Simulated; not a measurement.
# TmN: density-of-states calculation

The run: density-of-states calculation of TmN (Fm-3m, 2 atoms in the cell). Method and program: DFT PBE, scalar-relativistic, plane waves, PAW, no spin polarisation.

It belongs to a series of runs on one base structure; here: no spin, no U: the state that is screened. Figures and captions count atoms from 1; the log counts them from 0 in places.

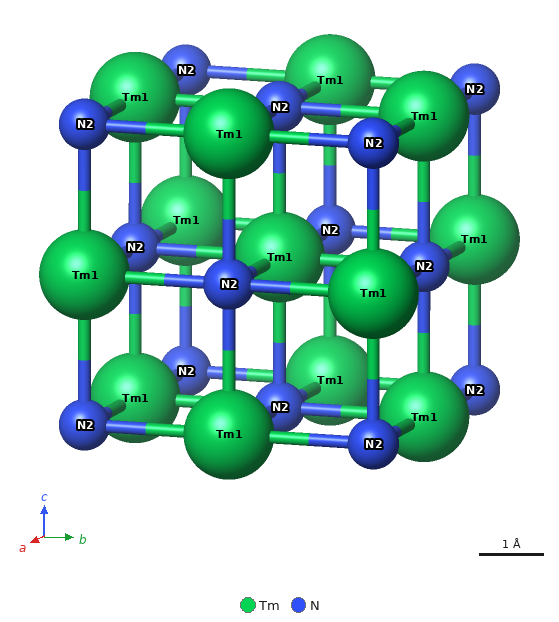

*The structure (ball-and-stick view of the cell 4 times as large as that of the calculation, set on its symmetry axes, seen slightly off an axis; atoms are numbered from 1 in the order of the input). An atom can appear more than once, as a periodic image.*

Near neighbours in the periodic cell (some may lie outside the picture): Tm has 6 N at 2.40 Å; N has 6 Tm at 2.40 Å.

## Input
```yaml
crystal:
  lattice:
    - [0.0, 2.4044996604, 2.4044996604]
    - [2.4044996604, 0.0, 2.4044996604]
    - [2.4044996604, 2.4044996604, 0.0]
  atoms:
    - { symbol: Tm, position: [0.5, 0.5, 0.5] }
    - { symbol: "N", position: [0.0, 0.0, 0.0] }
basis:
  ecutwfc: 420
  ecutrho_ratio: 4
kpoints:
  mp_grid: { grid: [6, 6, 6] }
hamiltonian:
  xc: pbe
scf:
  occupations: { method: gaussian, width: 0.05 }
  n_extra_bands: 19
output:
  forces: true
  stress: true
  eigenvalues: true
  populations: true
  hubbard: { sites: [{ species: Tm, l: f }] }
  dos: { projected: true, de: 0.02 }
  write_density: true
  write_potential: true
  elf: true
  volumetric_format: npy
```

Command:
```bash
dft run input.yaml --threads 4 --pin off --max-ram 6144MiB --backend cpu --events-out ev --progress --plain --runs-dir out
```

## Log
```
Tm: projections on atomic orbitals take those of the free atom [Kr 4d10] 4f13 5s2 5p6 5d0 6s2, of charge +0.00 (hamiltonian.pseudopotentials.projection_atoms); the dataset's partial waves leave at most 2.0e-4 of an orbital's norm unspanned inside its sphere
scf.n_extra_bands = 19 over 14 filled bands (N_el = 28.0): the run solves 33 bands
Engine: dft, x86_64-unknown-linux-gnu
Pseudopotentials: kind: paw
Pseudopotential: Tm, paw, valence charge 23, recommended cutoff 420 eV (normal), Tm.paw
Pseudopotential: N, paw, valence charge 5, recommended cutoff 420 eV (normal), N.paw
Functional definition: PBE
  parameter kappa = 0.804
  parameter beta = 0.06672455060314922
  exchange = pbe_x(kappa = kappa, mu = beta*pi^2/3)
  correlation = pbe_c(beta = beta)
Crystal: 2 atoms, lattice volume = 27.804 Å³
Basis set: ecut = 420 eV, 537 PW (Γ), exchange–correlation on 48×48×48 points (8 copies of the dense FFT grid, shifted against one another)
Bands: 33, of which v1, the nominal top of the filled ones, is band 14 counted from 1 (13 counted from 0)
Symmetry: 48 space group operations
Space group: Fm-3m (ITA 225), of the structure as read, at distance tolerance 3.0e-5 Å
k-points: 16 of 216
Non-local potential: Tm, projectors of the file, l = 0: 3, l = 1: 2, l = 2: 2, l = 3: 3
Non-local potential: N, projectors of the file, l = 0: 2, l = 1: 2, l = 2: 1
PAW form: soft (Blöchl's): semilocal exchange-correlation on the pseudo side does not see the compensation charge
PAW one-centre angular grid: Tm, 590 points (default); XC on 64 Gauss nodes
PAW one-centre angular grid: N, 110 points (default); XC on 64 Gauss nodes
Initial density: superposition of atomic densities (neutral atoms: chi_scale 0, normalization atom), corrected by the library's trained network
Initial wavefunctions: pseudopotential atomic-orbital guess
Functional: x = pbe(κ = 0.804, μ = 0.2195149727645171), c = pbe(β = 0.06672455060314922)
SCF iter   1: F=—  HF=-13297.752198 eV  |F-HF|=—  |Δ(HF+E_count)|=         —  Δρ=1.36e-2  dr2=4.02e-2  ethr=1.77e-3  ⟨swp⟩=5.9  Hψ=2838  notcnv=0  defer=66
preconditioner: auto → Kerker (q_TF=auto, 2.731 Å⁻¹)  [metal: Δε(μ)=0.046 eV  Ē_g=25.183 eV  σ=0.050 eV  W_gap=0.46  n_scr=14 (ndim 8)  ℏωp=35.9 eV  f_vac=0.000  D(μ)=11.08/eV (n_scr^D=282)]
SCF iter   2: F=—  HF=-13297.747044 eV  |F-HF|=—  |Δ(HF+E_count)|=   5.15e-3  Δρ=6.77e-3  dr2=1.13e-2  ethr=1.44e-4  ⟨swp⟩=1.8  Hψ=722  notcnv=0  defer=115
SCF iter   3: F=—  HF=-13297.745834 eV  |F-HF|=—  |Δ(HF+E_count)|=   1.21e-3  Δρ=1.85e-3  dr2=1.01e-3  ethr=4.03e-5  ⟨swp⟩=1.2  Hψ=372  notcnv=0  defer=115
SCF iter   4: F=—  HF=-13297.745737 eV  |F-HF|=—  |Δ(HF+E_count)|=   9.74e-5  Δρ=2.80e-4  dr2=1.20e-5  ethr=3.61e-6  ⟨swp⟩=2.3  Hψ=541  notcnv=0  defer=115
SCF iter   5: F=—  HF=-13297.745755 eV  |F-HF|=—  |Δ(HF+E_count)|=   1.82e-5  Δρ=1.67e-4  dr2=3.72e-6  ethr=4.28e-8  ⟨swp⟩=2.2  Hψ=593  notcnv=0  defer=115
SCF iter   6: F=—  HF=-13297.745753 eV  |F-HF|=—  |Δ(HF+E_count)|=   2.00e-6  Δρ=3.31e-5  dr2=1.47e-7  ethr=1.33e-8  ⟨swp⟩=2.0  Hψ=582  notcnv=0  defer=115
SCF iter   7: F=—  HF=-13297.745753 eV  |F-HF|=—  |Δ(HF+E_count)|=   4.63e-8  Δρ=1.09e-5  dr2=3.36e-8  ethr=3.57e-10  ⟨swp⟩=15.5  Hψ=4177  notcnv=0
SCF iter   8: F=-13297.745753 eV  HF=-13297.745753 eV  |F-HF|=2.38e-9  |Δ(HF+E_count)|=   3.92e-8  Δρ=4.93e-6  dr2=6.85e-9  ethr=1.20e-10  ⟨swp⟩=9.1  Hψ=2365  notcnv=0
SCF 1 converged in 8 iterations: F = -13297.745753 eV  dr2 = 6.85e-9
  greatest PAW one-centre occupation: 0.992 electrons in one spin orbital (limit 2), on the Tm atom at site 0 (counted from 0), in its partial waves of l = 0
```

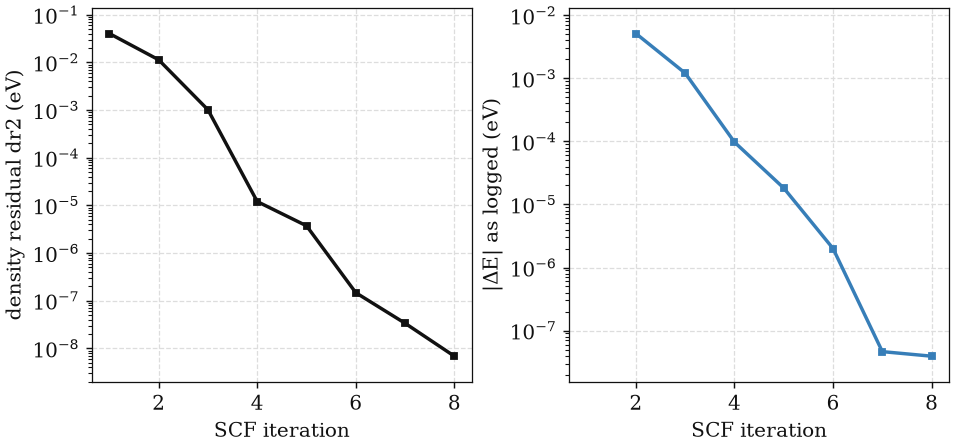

*Convergence of the self-consistent field: density residual dr2 and size of the energy change against the SCF iteration.*

The residual falls at every step.

```
SCF converged after 8 iterations
Free energy (F): -13297.745753 eV
Harris-Foulkes:  -13297.745753 eV  (|F-HF|=2.38e-9)
Internal energy: -13297.730091 eV  (E = F + TS)
E sigma→0 (E₀):  -13297.737922 eV
Entropy (-TS):   -0.015662 eV (-7.831 meV/atom)
Fermi energy:    14.998821 eV
--- Per-component energies (eV) ---
  E_band       = 148.449920
  E_kinetic    = 495.402763
  E_local      = -5491.409109  (includes V_loc(G=0)·N_el)
  E_nonlocal   = 1500.674600
  E_hartree    = 2276.204850
  E_xc         = -232.961499
  E_vxc        = -280.619041  (∫ρ·V_xc dr)
  E_paw        = -7667.599723  (= ΣΔE_a)
  E_vpaw       = -628.002761  (= ΣTr[D̂ρ^β])
  E_aug_tail   = -0.000040  (compensation charges beyond the density's cutoff)
  E_ewald      = -4178.041935
  E_smearing   = -0.015662  (= −TS)
  E_closure    = 0.000000  (closes the sum)
  Σ components = -13297.745753   (vs F -13297.745753, Δ=0.00e0)
--- Forces (eV/Å), atoms counted from 1 ---
  atom   1  Tm     0.00000000    -0.00000000     0.00000000
  atom   2  N     -0.00000000     0.00000000     0.00000000
  max |Σ_I F_I| component: 9.14e-29 eV/Å
--- Stress (GPa, compression-positive) ---
       -0.729476       0.000000       0.000000
        0.000000      -0.729476       0.000000
        0.000000       0.000000      -0.729476
  P = ⅓ Tr σ = -0.7295 GPa (-7.295 kbar)
--- Band table (eV; the first three rows and the last of 16) ---
  k-point 0: bands = ["-33.9707", "-6.8064", "-6.8064", "-6.8064", "1.4792", "13.6406", "13.6406", "13.6406", "14.6966", "14.8717", "14.8717", "14.8717", "16.0292", "16.0292", "16.0292", "19.0176", "19.0841", "19.0841", "19.0841", "21.3888", "21.3888", "27.2842", "41.1334", "41.1334", "41.1334", "41.4777", "41.4777", "41.4777", "44.5912", "44.5912", "44.5912", "47.2755", "47.2755"]
  k-point 1: bands = ["-33.9540", "-7.1186", "-6.8278", "-6.8278", "1.9829", "12.8796", "13.4426", "13.4426", "14.7075", "14.8227", "14.8227", "14.8732", "15.2667", "15.4445", "15.4445", "19.2419", "19.8352", "19.8352", "20.5420", "22.6967", "22.6967", "29.0799", "36.2327", "37.7067", "37.7067", "42.1421", "42.5336", "42.5336", "43.1843", "43.1843", "45.3846", "47.8771", "47.8771"]
  k-point 2: bands = ["-33.9205", "-7.6699", "-6.8699", "-6.8699", "2.9758", "11.2756", "12.9295", "12.9295", "14.7017", "14.7429", "14.7429", "14.8762", "14.8961", "14.8961", "14.9096", "20.1764", "21.5927", "21.5927", "22.5164", "25.2258", "25.2258", "30.4674", "32.9206", "32.9206", "34.7868", "39.5908", "40.6875", "40.6875", "44.4469", "44.4469", "46.2513", "48.3722", "48.3722"]
  k-point 15: bands = ["-33.8818", "-7.5301", "-7.2695", "-7.1922", "2.5162", "12.7691", "13.2812", "13.4083", "14.7067", "14.7353", "14.7472", "14.7704", "14.8265", "14.9108", "15.0764", "18.1627", "21.7843", "23.7283", "24.8968", "25.1301", "26.8691", "28.5115", "31.2371", "32.7719", "36.4643", "37.3210", "38.8384", "43.2979", "43.8420", "45.2962", "46.1847", "47.0469", "48.1126"]
--- Löwdin populations: 2 sites ---
  site symbol       q [e]
     0     Tm     22.6518
     1      N      5.3181
  spilling = 0.001075 (of n_electrons = 28.000000)
--- Occupation matrices: 1 shell (Löwdin-built; ε = 2.00e-2, provisional) ---
  Tm0 f_4F: site group Oh (m-3m)
  Tm0 f_4F -      Tr n = 6.2738  λ = 0.857 0.857 0.857 0.923 0.923 0.923 0.934  [3× z3 0.33 (T1u 1.00) T1u(1.00) | 4× z(x2-y2) 0.25 (T2u 0.75) T2u(0.75)]
  Tr n, λ and their labels are of the run-group-symmetrised matrices; stabiliser: 96 of 96 elements of G0×{1,Θ} (closed), max defect 5.1e-15 at τ = 4.2e-3
```

## File populations.tsv
```
# site	symbol	l	j	q
# orbitals = lowdin
# n_electrons = 28.000000
# spilling = 0.001075
# projection_atom_Tm: [Kr 4d10] 4f13 5s2 5p6 5d0 6s2
0	Tm	0_5S	-	1.864050
0	Tm	0_6S	-	0.343889
0	Tm	1_5P	-	5.952751
0	Tm	2_5D	-	1.943571
0	Tm	3_4F	-	12.547555
1	N	0_2S	-	1.414702
1	N	1_2P	-	3.903377
```

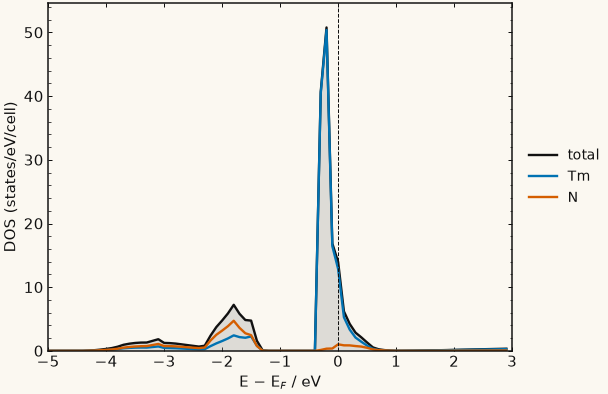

*Density of states (projected on Löwdin-orthogonalised atomic shells), with energies from the Fermi level.*

There are states at the Fermi level: a metal at this level of theory.

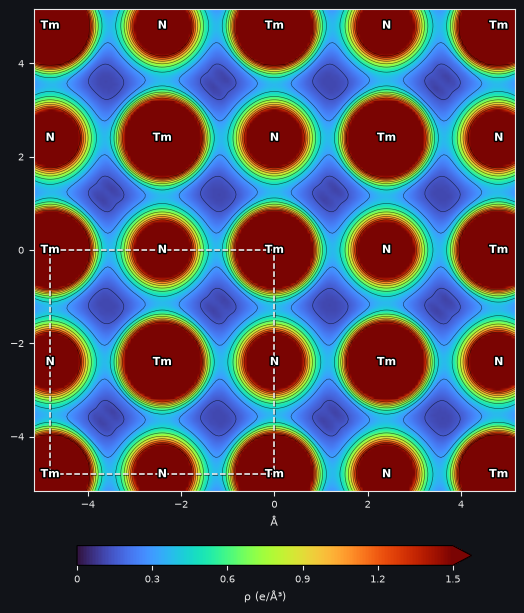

*Valence charge density (pseudo) on the (010) plane of the conventional cell.*

Atoms in the plane: Tm and N. Tm–N (2.40 Å): ρ at the midpoint is about 0.38 e/Å³. Away from the nuclei the density in this plane falls to 0.1 e/Å³ at its lowest. In a PAW calculation such maps are meaningful between the atoms, not at the nuclei.

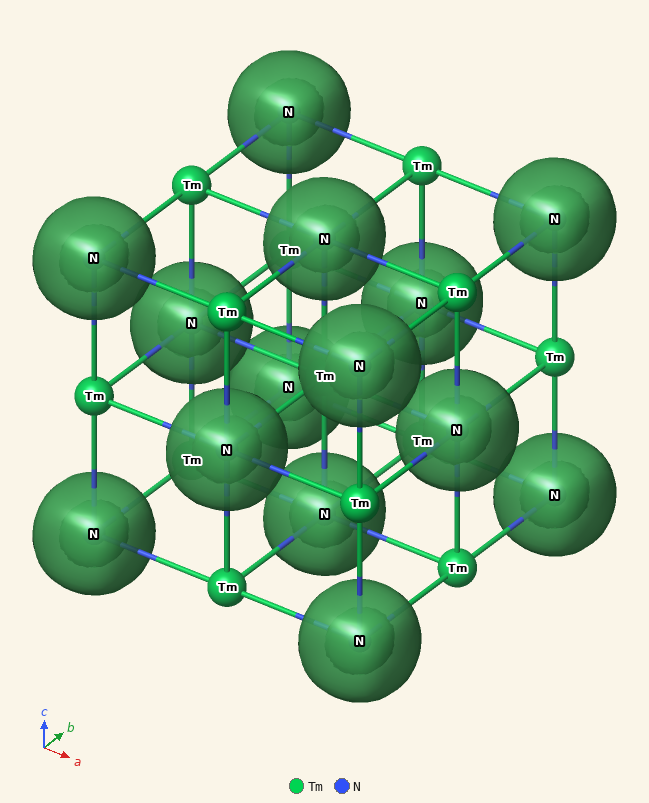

*Isosurface of the electron localisation function at 0.75 (green), seen at an oblique angle. Core shells and regions of very low density are left out. Sticks mark near contacts. The outline is the cell set on symmetry axes.*

Along the contacts the grid gives the following. Tm–N (2.40 Å): the ELF peaks at about 0.80 in the valence shell of N, 0.7 Å from its nucleus, and drops to about 0.15 between the two atoms (a polar contact without a shared pair, in a metal).

## Results in brief

- outcome: converged
- space group (tolerance 0.01 Å): Fm-3m (225)
- electrons treated: 28
- free energy: −13297.7458 eV
- Fermi energy: 14.999 eV
- gap on the k-point mesh: none (metallic)
- pressure: −0.73 GPa
- largest force (length of the vector): under 0.001 eV/Å
- hardware: 4 threads of Intel Xeon @ 2.50GHz (Skylake/Cascade Lake), 16 GiB of memory available, shared host
- wall time: 5 s (CPU time 6.2 s)
- peak memory: 0.38 GiB

## Notes

The f shell of Tm is treated without spin polarisation, U or a localised state, so a metallic result may be an artefact of the set-up.
